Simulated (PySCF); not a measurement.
Consider C6H6O3 (SMILES COC(=O)c1ccco1).

```xyz
15

C     2.9745    0.0180   -0.5547
O     1.5649    0.1359   -0.6691
C     0.8598   -0.1898    0.4226
O     1.3533   -0.5640    1.4591
C    -0.5813   -0.0370    0.2102
C    -1.6187   -0.2720    1.0821
C    -2.7980    0.0314    0.3752
C    -2.3942    0.4267   -0.8684
O    -1.0661    0.3882   -0.9770
H     3.2524   -1.0118   -0.3209
H     3.3478    0.6690    0.2386
H     3.3812    0.3153   -1.5178
H    -1.5269   -0.6157    2.0913
H    -3.8038   -0.0332    0.7357
H    -2.9493    0.7468   -1.7287
```

Geometry: GFN2-xTB.

Method: PySCF 2.14.0, PBE0/def2-SVPD, SCF density, gas phase.

What will maps of the electron density and electron localisation function show?

Answer. C–O (1.21 Å): the density is about 3.3 e/Å³ at the midpoint; the ELF peaks at about 0.85 between the atoms: a short, multiple covalent bond.
C–C (1.37 Å): the density is about 2.2 e/Å³ at the midpoint; the ELF peaks at about 0.95 between the atoms; localised, covalent bonding.
C–H (1.07 Å): ρ is about 2.1 e/Å³ halfway; the ELF climbs to about 1 towards the hydrogen, as it does in any bond to H; an ordinary covalent bond to hydrogen.
C–O (1.33 Å): ρ is about 2.5 e/Å³ halfway; the ELF peaks at about 0.90 between the atoms (a shared but strongly polarised pair).

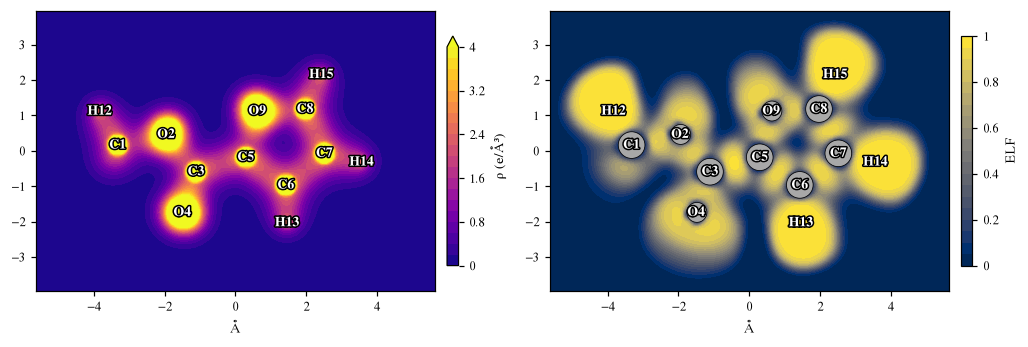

Computed electron density and electron localisation function on the plane of atoms O4, C3 and C5, in this order. Grey discs cover the atomic cores in the ELF map. 

Time and hardware: the TDDFT PBE0/def2-SVPD run behind this (15 atoms in its input) needed 1.8 min on one thread of AMD EPYC, with a peak memory of 0.95 GiB. The host was shared with other jobs.
